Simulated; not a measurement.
# Se on Mo(110): change of the work function

Wanted: Δφ(θ) for Se/Mo(110), starting from the longbridge site.

Program: an electronic-structure code. Level of theory: plane-wave DFT, PBE, built-in PAW, in the first sound run; inputs show where later runs differ. Results are calculated unless marked as measured.

### 1. Starting point

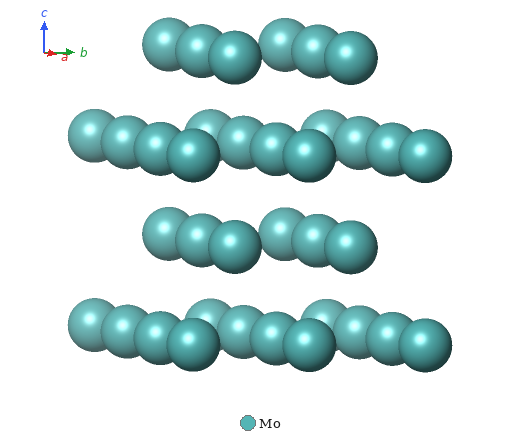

The cell as given, from the side, with the c axis up (molybdenum teal). 3×2×1 cells are drawn. Some periodic images of atoms are drawn too.

The cell holds 4 atoms: 4 Mo. Its edges and angles: a = 2.728 Å, b = 2.728 Å, c = 24.682 Å, α = 90.0°, β = 90.0°, γ = 70.5°. Vacuum lies along c.

### 2. The clean slab

The bare slab comes first, as the zero from which every change is counted. The two lowest layers are held at bulk places and the upper ones relax. The dipole correction removes the false field that a one-sided slab makes across the periodic vacuum, so each face gets a flat vacuum level of its own.

File input.yaml:

```yaml
crystal:
  lattice:
    - [2.2273863607, -1.575, 0.0]
    - [2.2273863607, 1.575, 0.0]
    - [0.0, 0.0, 24.6821590822]
  atoms:
    - { symbol: Mo, position: [0.0, 0.0, 0.3646358477] }
    - { symbol: Mo, position: [0.5, 0.5, 0.4548786159] }
    - { symbol: Mo, position: [0.0, 0.0, 0.5451213841] }
    - { symbol: Mo, position: [0.5, 0.5, 0.6353641523] }
kpoints:
  mp_grid: { grid: [12, 12, 1] }
hamiltonian:
  xc: pbe
scf:
  occupations: { method: fermi_dirac, width: 0.1 }
  convergence: { dr2_threshold: 1.0e-08 }
efield:
  axis: 3
  dipole_correction: true
  ramp_position: 0.97
  ramp_width: 0.06
relax:
  f_tol: 0.02
  max_steps: 60
  constraints: [{ sites: [0, 1] }]
output:
  write_potential: true
  write_density: true
  volumetric_format: npy
```

Started as:

```bash
> dft run input.yaml --threads 4 --pin off --max-ram 12288MiB --backend cpu --events-out ev --progress --plain --runs-dir out
```

Numbers of over 12 decimals in the logs are rounded to 6 here.

The program printed:

```text
Engine: dft, aarch64-unknown-linux-gnu
Pseudopotentials: kind: paw
Pseudopotential: Mo, paw, valence charge 14, recommended cutoff 420 eV (normal), Mo.paw
Functional definition: PBE
  parameter kappa = 0.804
  parameter beta = 0.066725
  exchange = pbe_x(kappa = kappa, mu = beta*pi^2/3)
  correlation = pbe_c(beta = beta)
Crystal: 4 atoms, lattice volume = 173.177 Å³
Basis set: ecut = 420 eV, 3445 PW (Γ), exchange–correlation on 40×40×360 points (8 copies of the dense FFT grid, shifted against one another)
Bands: 34, of which v1, the nominal top of the filled ones, is band 28 counted from 1 (27 counted from 0)
Symmetry: 4 space group operations
k-points: 43 of 144
Non-local potential: Mo, projectors of the file, l = 0: 3, l = 1: 2, l = 2: 2, l = 3: 1
PAW form: soft (Blöchl's): semilocal exchange-correlation on the pseudo side does not see the compensation charge
PAW one-centre angular grid: Mo, 590 points (default); XC on 64 Gauss nodes
Initial density: superposition of atomic densities (neutral atoms: chi_scale 0, normalization atom), corrected by the library's trained network
Initial wavefunctions: pseudopotential atomic-orbital guess
Functional: x = pbe(κ = 0.804, μ = 0.219515), c = pbe(β = 0.066725)
SCF iter   1: F=—  HF=-19821.647128 eV  |F-HF|=—  |Δ(HF+E_count)|=         —  Δρ=3.78e-3  dr2=1.40e-1  ethr=1.77e-3  p=-0.000 e·Å  D=-4.77e-14 V/Å  ΔV_dip=0.00 eV  dr2_dipole=1.17e-6  V_vac-E_F(+/−)=4.86/4.86 eV  ⟨swp⟩=8.9  Hψ=15645  notcnv=0  defer=5
efield: sawtooth ramp at fractional position 0.9700 (set: `efield.ramp_position`, or a place that a band, a saddle search or an elastic batch's reference lends), width 0.0600; the density the first Hamiltonian is built on has a dipole p = -0.000 e·Å; the dipole correction subtracts the counter field D = -4.77e-14 V/Å, which shifts the + side's vacuum level by +0.00 eV against the − side's; the planar-averaged density in the ramp window peaks in size at 1.4e-5 e/Å³
automatic band count: the SCF goes on with 40 bands, as 34 were too few: the levels above may hold too much charge
preconditioner: auto → LDOS  [metal: Δε(μ)=0.026 eV  Ē_g=5.170 eV  σ=0.100 eV  W_gap=0.07  n_scr=16 (ndim 8)  ℏωp=13.8 eV  f_vac=0.563  D(μ)=3.57/eV (n_scr^D=14)  β→1.0]
SCF iter   2: F=—  HF=-19821.643445 eV  |F-HF|=—  |Δ(HF+E_count)|=   3.68e-3  Δρ=1.93e-3  dr2=1.96e-2  ethr=2.50e-4  p=0.000 e·Å  D=4.94e-6 V/Å  ΔV_dip=-0.00 eV  dr2_dipole=1.04e-6  V_vac-E_F(+/−)=4.70/4.70 eV  ⟨swp⟩=2.1  Hψ=2763  notcnv=0  defer=21
SCF iter   3: F=—  HF=-19821.641435 eV  |F-HF|=—  |Δ(HF+E_count)|=   2.01e-3  Δρ=5.02e-4  dr2=1.45e-3  ethr=3.50e-5  p=0.000 e·Å  D=3.71e-6 V/Å  ΔV_dip=-0.00 eV  dr2_dipole=1.26e-7  V_vac-E_F(+/−)=4.72/4.72 eV  ⟨swp⟩=2.2  Hψ=2388  notcnv=0  defer=21
SCF iter   4: F=—  HF=-19821.641192 eV  |F-HF|=—  |Δ(HF+E_count)|=   2.43e-4  Δρ=1.36e-4  dr2=7.48e-5  ethr=2.60e-6  p=0.000 e·Å  D=1.73e-6 V/Å  ΔV_dip=-0.00 eV  dr2_dipole=3.25e-8  V_vac-E_F(+/−)=4.71/4.71 eV  ⟨swp⟩=3.0  Hψ=2598  notcnv=0  defer=21
SCF iter   5: F=—  HF=-19821.641218 eV  |F-HF|=—  |Δ(HF+E_count)|=   2.63e-5  Δρ=3.96e-5  dr2=6.14e-6  ethr=1.34e-7  p=0.000 e·Å  D=1.87e-7 V/Å  ΔV_dip=-0.00 eV  dr2_dipole=7.65e-10  V_vac-E_F(+/−)=4.70/4.70 eV  ⟨swp⟩=2.6  Hψ=2473  notcnv=0  defer=21
SCF iter   6: F=—  HF=-19821.641292 eV  |F-HF|=—  |Δ(HF+E_count)|=   7.41e-5  Δρ=1.55e-5  dr2=8.69e-7  ethr=1.10e-8  p=-0.000 e·Å  D=-9.80e-8 V/Å  ΔV_dip=0.00 eV  dr2_dipole=2.52e-12  V_vac-E_F(+/−)=4.70/4.70 eV  ⟨swp⟩=2.1  Hψ=2413  notcnv=0  defer=21
SCF iter   7: F=—  HF=-19821.641293 eV  |F-HF|=—  |Δ(HF+E_count)|=   4.78e-7  Δρ=4.02e-6  dr2=7.37e-8  ethr=1.55e-9  p=-0.000 e·Å  D=-1.26e-7 V/Å  ΔV_dip=0.00 eV  dr2_dipole=3.54e-11  V_vac-E_F(+/−)=4.69/4.69 eV  ⟨swp⟩=2.1  Hψ=2303  notcnv=0  defer=21
SCF iter   8: F=-19821.641293 eV  HF=-19821.641293 eV  |F-HF|=4.35e-9  |Δ(HF+E_count)|=   8.38e-8  Δρ=1.47e-6  dr2=6.61e-9  ethr=1.79e-11  p=-0.000 e·Å  D=-2.54e-8 V/Å  ΔV_dip=0.00 eV  dr2_dipole=1.82e-12  V_vac-E_F(+/−)=4.69/4.69 eV  ⟨swp⟩=10.7  Hψ=11443  notcnv=0
SCF 1 converged in 8 iterations: F = -19821.641293 eV  dr2 = 6.61e-9
  greatest PAW one-centre occupation: 0.998 electrons in one spin orbital (limit 2), on the Mo atom at site 0 (counted from 0), in its partial waves of l = 0
relax step   1: F+E_penalty+E_count = -19821.64129266 eV  Δ(F+E_penalty+E_count) = +0.000e0 eV  max|allowed force component| = 6.071e-1 eV/Å  Δτ_max = 0.0000 Å  (8 SCF iters, accepted)
Bands: 40, of which v1, the nominal top of the filled ones, is band 28 counted from 1 (27 counted from 0)
Initial density: handed on by an earlier stage of this run
Initial wavefunctions: those handed on with the density
iter 1 solved again at ethr=6.81e-4 eV; its pass at ethr=3.10e-3 eV (dr2=3.81e-1 eV) is discarded
SCF iter   1: F=—  HF=-19821.655298 eV  |F-HF|=—  |Δ(HF+E_count)|=         —  Δρ=9.01e-3  dr2=3.79e-1  ethr=6.81e-4  p=0.000 e·Å  D=7.10e-7 V/Å  ΔV_dip=-0.00 eV  dr2_dipole=2.16e-3  V_vac-E_F(+/−)=4.71/4.71 eV  ⟨swp⟩=1.6  Hψ=6582  notcnv=0  defer=26
efield: sawtooth ramp at fractional position 0.9700 (set: `efield.ramp_position`, or a place that a band, a saddle search or an elastic batch's reference lends), width 0.0600; the density the first Hamiltonian is built on has a dipole p = 0.000 e·Å; the dipole correction subtracts the counter field D = 7.10e-7 V/Å, which shifts the + side's vacuum level by -0.00 eV against the − side's; the planar-averaged density in the ramp window peaks in size at 3.6e-6 e/Å³
preconditioner: auto → LDOS  [metal: Δε(μ)=0.032 eV  Ē_g=5.280 eV  σ=0.100 eV  W_gap=0.08  n_scr=16 (ndim 8)  ℏωp=13.8 eV  f_vac=0.569  D(μ)=3.64/eV (n_scr^D=14)  β→1.0]
SCF iter   2: F=—  HF=-19821.637649 eV  |F-HF|=—  |Δ(HF+E_count)|=   1.76e-2  Δρ=4.01e-3  dr2=1.08e-1  ethr=6.78e-4  p=0.007 e·Å  D=7.44e-3 V/Å  ΔV_dip=-0.18 eV  dr2_dipole=1.22e-3  V_vac-E_F(+/−)=4.51/4.69 eV  ⟨swp⟩=2.3  Hψ=2710  notcnv=0  defer=26
SCF iter   3: F=—  HF=-19821.629265 eV  |F-HF|=—  |Δ(HF+E_count)|=   8.38e-3  Δρ=1.79e-3  dr2=1.82e-2  ethr=1.92e-4  p=0.006 e·Å  D=6.37e-3 V/Å  ΔV_dip=-0.16 eV  dr2_dipole=2.87e-4  V_vac-E_F(+/−)=4.55/4.71 eV  ⟨swp⟩=2.4  Hψ=3010  notcnv=0  defer=26
SCF iter   4: F=—  HF=-19821.625513 eV  |F-HF|=—  |Δ(HF+E_count)|=   3.75e-3  Δρ=4.20e-4  dr2=7.00e-4  ethr=3.26e-5  p=0.007 e·Å  D=7.29e-3 V/Å  ΔV_dip=-0.18 eV  dr2_dipole=1.75e-5  V_vac-E_F(+/−)=4.52/4.70 eV  ⟨swp⟩=3.0  Hψ=2790  notcnv=0  defer=26
[...]
SCF iter   2: F=—  HF=-19821.665867 eV  |F-HF|=—  |Δ(HF+E_count)|=   3.93e-3  Δρ=2.32e-3  dr2=4.41e-2  ethr=1.98e-4  p=0.006 e·Å  D=6.20e-3 V/Å  ΔV_dip=-0.15 eV  dr2_dipole=3.08e-3  V_vac-E_F(+/−)=4.55/4.71 eV  ⟨swp⟩=2.0  Hψ=2819  notcnv=0  defer=26
SCF iter   3: F=—  HF=-19821.662932 eV  |F-HF|=—  |Δ(HF+E_count)|=   2.93e-3  Δρ=8.29e-4  dr2=4.40e-3  ethr=7.87e-5  p=0.006 e·Å  D=6.03e-3 V/Å  ΔV_dip=-0.15 eV  dr2_dipole=6.38e-4  V_vac-E_F(+/−)=4.55/4.70 eV  ⟨swp⟩=2.0  Hψ=2289  notcnv=0  defer=26
SCF iter   4: F=—  HF=-19821.662281 eV  |F-HF|=—  |Δ(HF+E_count)|=   6.51e-4  Δρ=2.74e-4  dr2=4.17e-4  ethr=7.86e-6  p=0.005 e·Å  D=5.32e-3 V/Å  ΔV_dip=-0.13 eV  dr2_dipole=6.02e-5  V_vac-E_F(+/−)=4.57/4.70 eV  ⟨swp⟩=3.5  Hψ=3103  notcnv=0  defer=26
SCF iter   5: F=—  HF=-19821.662247 eV  |F-HF|=—  |Δ(HF+E_count)|=   3.44e-5  Δρ=7.82e-5  dr2=1.95e-5  ethr=7.44e-7  p=0.005 e·Å  D=5.03e-3 V/Å  ΔV_dip=-0.12 eV  dr2_dipole=1.52e-6  V_vac-E_F(+/−)=4.57/4.70 eV  ⟨swp⟩=2.5  Hψ=2528  notcnv=0  defer=26
SCF iter   6: F=—  HF=-19821.662255 eV  |F-HF|=—  |Δ(HF+E_count)|=   8.41e-6  Δρ=2.97e-5  dr2=1.83e-6  ethr=3.48e-8  p=0.005 e·Å  D=4.92e-3 V/Å  ΔV_dip=-0.12 eV  dr2_dipole=6.07e-9  V_vac-E_F(+/−)=4.57/4.70 eV  ⟨swp⟩=2.1  Hψ=2353  notcnv=0  defer=26
SCF iter   7: F=—  HF=-19821.662328 eV  |F-HF|=—  |Δ(HF+E_count)|=   7.26e-5  Δρ=1.27e-5  dr2=5.23e-7  ethr=3.28e-9  p=0.005 e·Å  D=4.84e-3 V/Å  ΔV_dip=-0.12 eV  dr2_dipole=2.79e-8  V_vac-E_F(+/−)=4.58/4.70 eV  ⟨swp⟩=2.2  Hψ=2457  notcnv=0  defer=26
SCF iter   8: F=—  HF=-19821.662328 eV  |F-HF|=—  |Δ(HF+E_count)|=   8.18e-8  Δρ=2.77e-6  dr2=3.21e-8  ethr=9.33e-10  p=0.005 e·Å  D=4.83e-3 V/Å  ΔV_dip=-0.12 eV  dr2_dipole=1.62e-9  V_vac-E_F(+/−)=4.58/4.70 eV  ⟨swp⟩=2.8  Hψ=3060  notcnv=0  defer=26
SCF iter   9: F=-19821.662328 eV  HF=-19821.662328 eV  |F-HF|=6.61e-9  |Δ(HF+E_count)|=   1.92e-8  Δρ=8.01e-7  dr2=1.26e-9  ethr=1.79e-11  p=0.005 e·Å  D=4.82e-3 V/Å  ΔV_dip=-0.12 eV  dr2_dipole=8.80e-14  V_vac-E_F(+/−)=4.58/4.70 eV  ⟨swp⟩=10.0  Hψ=11105  notcnv=0
SCF 3 converged in 9 iterations: F = -19821.662328 eV  dr2 = 1.26e-9
relax step   3: F+E_penalty+E_count = -19821.66232783 eV  Δ(F+E_penalty+E_count) = -2.104e-2 eV  max|allowed force component| = 1.718e-1 eV/Å  Δτ_max = 0.0695 Å  (9 SCF iters, accepted)
SCF iter   1: F=—  HF=-19821.663910 eV  |F-HF|=—  |Δ(HF+E_count)|=         —  Δρ=8.39e-4  dr2=3.50e-3  ethr=6.23e-5  p=0.005 e·Å  D=4.82e-3 V/Å  ΔV_dip=-0.12 eV  dr2_dipole=1.17e-4  V_vac-E_F(+/−)=4.57/4.69 eV  ⟨swp⟩=2.4  Hψ=3395  notcnv=0  defer=26
efield: sawtooth ramp at fractional position 0.9700 (set: `efield.ramp_position`, or a place that a band, a saddle search or an elastic batch's reference lends), width 0.0600; the density the first Hamiltonian is built on has a dipole p = 0.005 e·Å; the dipole correction subtracts the counter field D = 4.82e-3 V/Å, which shifts the + side's vacuum level by -0.12 eV against the − side's; the planar-averaged density in the ramp window peaks in size at 4.2e-6 e/Å³
preconditioner: auto → LDOS  [metal: Δε(μ)=0.010 eV  Ē_g=5.198 eV  σ=0.100 eV  W_gap=0.02  n_scr=16 (ndim 8)  ℏωp=13.8 eV  f_vac=0.567  D(μ)=3.47/eV (n_scr^D=14)  β→1.0]
SCF iter   2: F=—  HF=-19821.663782 eV  |F-HF|=—  |Δ(HF+E_count)|=   1.29e-4  Δρ=4.26e-4  dr2=1.37e-3  ethr=6.24e-6  p=0.004 e·Å  D=4.06e-3 V/Å  ΔV_dip=-0.10 eV  dr2_dipole=2.10e-5  V_vac-E_F(+/−)=4.60/4.70 eV  ⟨swp⟩=2.0  Hψ=2569  notcnv=0  defer=26
SCF iter   3: F=—  HF=-19821.663686 eV  |F-HF|=—  |Δ(HF+E_count)|=   9.57e-5  Δρ=1.70e-4  dr2=1.67e-4  ethr=2.44e-6  p=0.004 e·Å  D=4.18e-3 V/Å  ΔV_dip=-0.10 eV  dr2_dipole=3.14e-6  V_vac-E_F(+/−)=4.59/4.69 eV  ⟨swp⟩=2.0  Hψ=2242  notcnv=0  defer=26
SCF iter   4: F=—  HF=-19821.663652 eV  |F-HF|=—  |Δ(HF+E_count)|=   3.40e-5  Δρ=4.02e-5  dr2=5.53e-6  ethr=2.98e-7  p=0.004 e·Å  D=4.07e-3 V/Å  ΔV_dip=-0.10 eV  dr2_dipole=5.64e-7  V_vac-E_F(+/−)=4.60/4.70 eV  ⟨swp⟩=3.4  Hψ=3040  notcnv=0  defer=26
SCF iter   5: F=—  HF=-19821.663725 eV  |F-HF|=—  |Δ(HF+E_count)|=   7.28e-5  Δρ=1.23e-5  dr2=5.70e-7  ethr=9.88e-9  p=0.004 e·Å  D=3.99e-3 V/Å  ΔV_dip=-0.10 eV  dr2_dipole=4.14e-8  V_vac-E_F(+/−)=4.60/4.70 eV  ⟨swp⟩=2.7  Hψ=2634  notcnv=0  defer=26
SCF iter   6: F=—  HF=-19821.663725 eV  |F-HF|=—  |Δ(HF+E_count)|=   2.09e-7  Δρ=3.79e-6  dr2=5.80e-8  ethr=1.02e-9  p=0.004 e·Å  D=3.95e-3 V/Å  ΔV_dip=-0.10 eV  dr2_dipole=2.21e-9  V_vac-E_F(+/−)=4.60/4.70 eV  ⟨swp⟩=2.3  Hψ=2338  notcnv=0  defer=26
SCF iter   7: F=-19821.663725 eV  HF=-19821.663725 eV  |F-HF|=3.94e-9  |Δ(HF+E_count)|=   3.95e-8  Δρ=1.56e-6  dr2=8.46e-9  ethr=1.79e-11  p=0.004 e·Å  D=3.94e-3 V/Å  ΔV_dip=-0.10 eV  dr2_dipole=2.54e-10  V_vac-E_F(+/−)=4.60/4.70 eV  ⟨swp⟩=10.8  Hψ=11522  notcnv=0
SCF 4 converged in 7 iterations: F = -19821.663725 eV  dr2 = 8.46e-9
relax step   4: F+E_penalty+E_count = -19821.66372504 eV  Δ(F+E_penalty+E_count) = -1.397e-3 eV  max|allowed force component| = 6.160e-3 eV/Å  Δτ_max = 0.0105 Å  (7 SCF iters, accepted)
NSCF: frozen V_eff on 43 k-points
the band table was solved once a step of the walk had ended and its energy, with any forces and stress, was formed, with the checks that follow a solve (8311 applications of the Hamiltonian). They found nothing against the state; the energy, forces and stress were not computed again (output.eigenvalues in the input reference)
SCF converged after 7 iterations
Free energy (F): -19821.663725 eV
Harris-Foulkes:  -19821.663725 eV  (|F-HF|=3.94e-9)
Internal energy: -19821.546906 eV  (E = F + TS)
E sigma→0 (E₀):  -19821.605316 eV
Entropy (-TS):   -0.116819 eV (-29.205 meV/atom)
Fermi energy:    4.749028 eV
Dipole field:    D = 0.003959 V/Å  (p = 0.003789 e·Å, saw-weighted, corrected)
Work function:   Φ+ = 4.5981 eV   Φ− = 4.6959 eV
Levels:          The Fermi level and band energies are counted from a zero that moves with the ramp; work functions are not
--- Per-component energies (eV) ---
  E_band       = -1128.803111
  E_kinetic    = 1758.636080
  E_local      = -73076.345041  (includes V_loc(G=0)·N_el)
  E_nonlocal   = 573.008628
  E_hartree    = 35551.715061
  E_xc         = -730.509319
  E_vxc        = -911.323819  (∫ρ·V_xc dr)
  E_paw        = -12805.328644  (= ΣΔE_a)
  E_vpaw       = -576.218630  (= ΣTr[D̂ρ^β])
  E_aug_tail   = 0.000170  (compensation charges beyond the density's cutoff)
  E_efield     = 0.000007  (sawtooth field / dipole correction)
  E_vefield    = 0.002053  (∫n·V_field dr)
  E_ewald      = 28907.276150
  E_smearing   = -0.116819  (= −TS)
  E_closure    = -0.000000  (closes the sum)
  Σ components = -19821.663725   (vs F -19821.663725, Δ=0.00e0)
--- Forces (eV/Å), atoms counted from 1 ---
  atom   1  Mo     0.00000000     0.00000000     0.48968418
  atom   2  Mo     0.00000000    -0.00000000    -0.48732710
  atom   3  Mo     0.00000000    -0.00000000    -0.00615965
  atom   4  Mo     0.00000000     0.00000000     0.00374722
  max |Σ_I F_I| component: 5.54e-5 eV/Å
--- Band table (eV; the first three rows and the last of 43) ---
  k-point 0: bands = [... 24 lower, 3.2679, 3.3587, 3.5222, 3.7666, 4.8655, 5.1015, 5.8499, 5.9160, ... 8 higher]
  k-point 1: bands = [... 24 lower, 3.1262, 3.2374, 3.5562, 3.9741, 4.5550, 5.1890, 5.4643, 5.7715, ... 8 higher]
  k-point 2: bands = [... 24 lower, 2.9540, 3.0742, 3.7021, 3.9784, 4.4501, 4.6794, 5.6510, 5.7078, ... 8 higher]
  k-point 42: bands = [... 24 lower, 3.2412, 5.2680, 5.2859, 5.5507, 5.7353, 6.1980, 7.4154, 7.7054, ... 8 higher]
--- Relaxed structure (4 steps of the walk, 3 accepted, 0 SCFs on fresh bases) ---
  F+E_penalty+E_count = -19821.66372504 eV   max|allowed force component| = 6.160e-3 eV/Å
  atoms:
    - { symbol: Mo, position: [0.0, 0.0, 0.364636] }
    - { symbol: Mo, position: [0.500000, 0.500000, 0.454879] }
    - { symbol: Mo, position: [-3.918100186470955e-19, 3.918100186470955e-19, 0.546022] }
    - { symbol: Mo, position: [0.500000, 0.500000, 0.632974] }
```

Run time: 24 s. Hardware: 4 threads of Arm Neoverse V2, shared host; peak memory 0.58 GiB.

Relaxation path:

```csv
step,energy less that of the first step (eV),largest force component (eV/Å)
1,0.0000,0.6071
2,0.0156,0.8030
3,-0.0210,0.1718
4,-0.0224,0.0062
```

Relaxation step 2 was tried and not accepted.

Forces are held to the 4 operations that the run works with; a distortion that breaks them can't arise in this run.

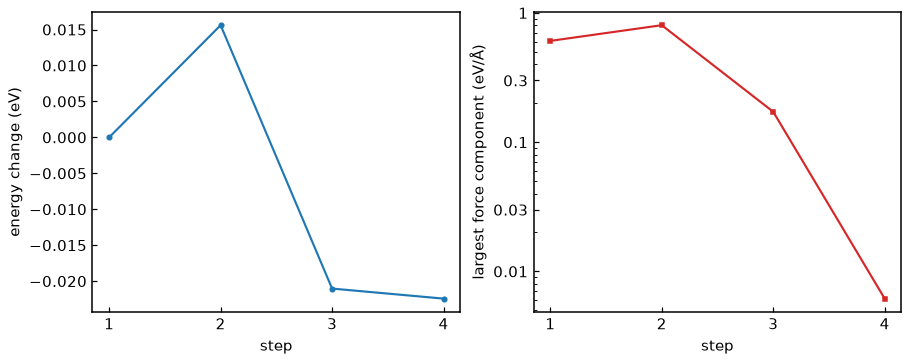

Energy and largest force along the relaxation.

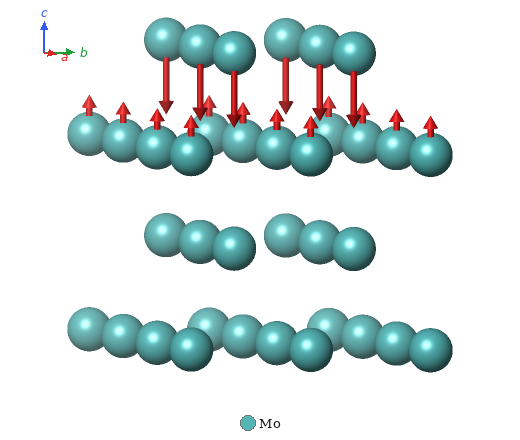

Displacements in the relaxation, exaggerated; the longest in the cell stands for 0.06 Å. 3×2×1 cells are drawn. Some periodic images of atoms are drawn too.

The atoms that moved most (Å):

```
atom     dx     dy      dz  length
 Mo4  0.000  0.000  -0.059   0.059
 Mo3  0.000  0.000   0.022   0.022
```

The relaxed structure:

```xyz
4
Lattice="2.2274 -1.5750 0.0000 2.2274 1.5750 0.0000 0.0000 0.0000 24.6822" Properties=species:S:1:pos:R:3
Mo    0.0000    0.0000    9.0000
Mo    2.2274    0.0000   11.2274
Mo    0.0000    0.0000   13.4770
Mo    2.2274    0.0000   15.6232
```

This step gave:

| Item | Value |
| --- | --- |
| energy at zero smearing | -19821.6053 eV |
| work function, upper face | 4.598 eV |
| work function, lower face | 4.696 eV |
| dipole along the normal | 0.003789 e·Å |
| step between the vacuum levels | -0.09771 eV |

Running mean over 2.227 Å of the planar mean; the ramp of the sawtooth is left out. The electron's electrostatic potential energy less the Fermi level by z:

| z (Å) | electron's electrostatic potential energy less the Fermi level (eV) |
| --- | --- |
| 4 | 4.69 |
| 5 | 4.68 |
| 6 | 4.55 |
| 7 | 3.21 |
| 8 | -5.98 |
| 9 | -12.4 |
| 10 | -12.7 |
| 11 | -12.9 |
| 12 | -12.7 |
| 13 | -12.8 |
| 14 | -13.4 |
| 15 | -13.3 |
| 16 | -11.5 |
| 17 | -1.49 |
| 18 | 3.99 |
| 19 | 4.54 |
| 20 | 4.59 |
| 21 | 4.60 |

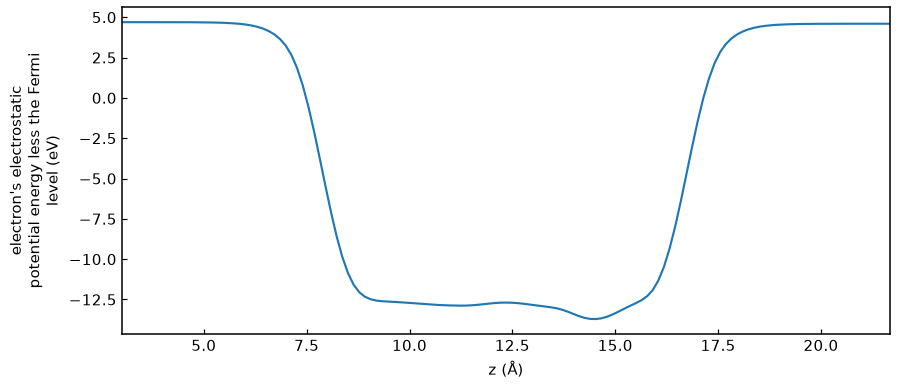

Electron's electrostatic potential energy less the Fermi level, plotted against z.

The relaxation took 4 steps and lowered the energy by 0.022 eV; the largest force on the free atoms ends at 0.0062 eV/Å.

The work function of the upper face is 4.60 eV.

(Part 1 of 6 ends here.)

[Logs are printed without paths, hosts, clocks, repeated set-up lines and the standing remarks that a program may print on its own settings, such as how far it seeks lower states.]

[Hosts, paths, dates, database ids (printed as entryN), source tags and the programs' standing remarks are cut or masked in the printed files.]

[Maps of the electrostatic potential energy from the program leave out the sawtooth potential of an applied field or a dipole correction, so their vacuum need not be flat; planar profiles and work functions include it.]
